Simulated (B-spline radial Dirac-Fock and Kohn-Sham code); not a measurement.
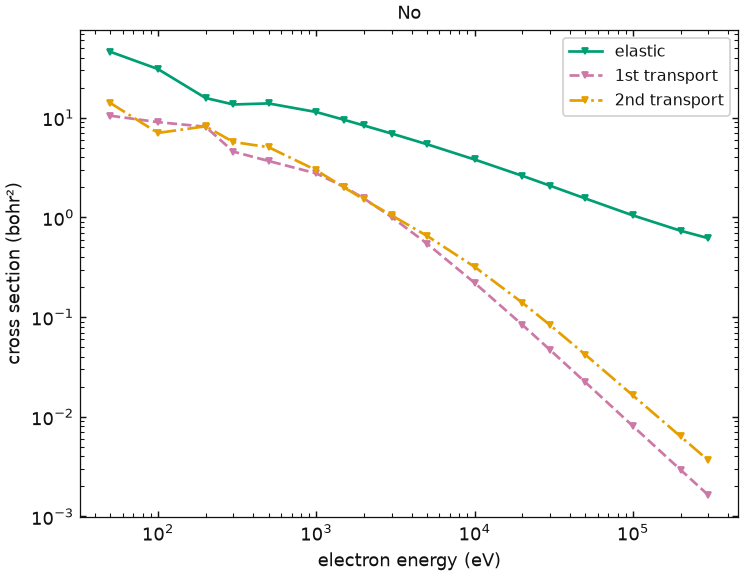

Integrated elastic and transport cross sections for electrons against energy. System: neutral nobelium. Level of theory: Dirac partial waves in the static Dirac–Fock field with Furness–McCarthy exchange, no polarisation or absorption; calculated with a B-spline radial code.

Summarise the result.

The elastic and first transport cross sections are 46.0 and 10.5 bohr² at 50.0 eV, 6.94 and 1.01 bohr² at 3.00 keV and 0.619 and 0.00163 bohr² at 300 keV. Their ratio goes from 4.4 through a lowest value of 1.9 at 200 eV and then grows to 380 as the scattering turns forward. The model is rough under about 200 eV.
